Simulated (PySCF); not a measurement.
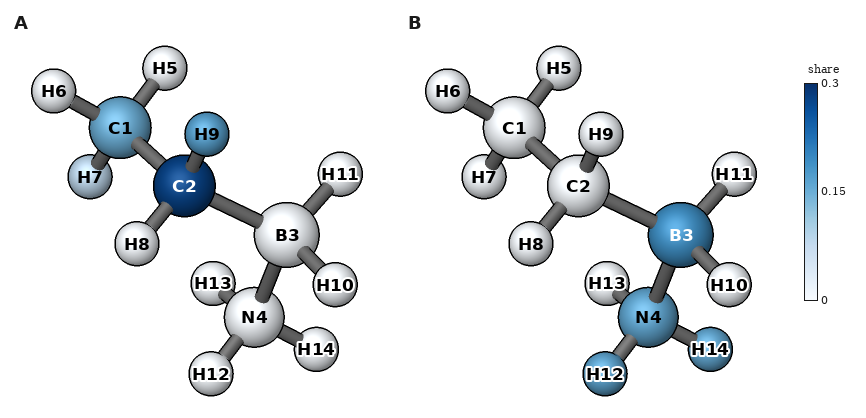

Each panel colours the atoms by their Löwdin share in one orbital (up to four of the largest shares; other atoms are shown as zero). The computed structure is the end point of a PBE0-D3(BJ)/def2-SVP optimisation. No frequency run is at hand to confirm it as a minimum. Method: PBE0/def2-SVPD (PySCF 2.14.0).

Question: The panels show the HOMO−2, LUMO, in some order. Which is which?

Answer: A: HOMO−2, −8.67 eV; C2 0.28, H9 0.17, C1 0.15, H7 0.08
B: LUMO, −0.20 eV; B3 0.19, H12 0.16, N4 0.16, H14 0.16

The TDDFT PBE0/def2-SVPD run behind this (14 atoms in its input) needed 62 s (wall time) on one thread (processor not recorded).
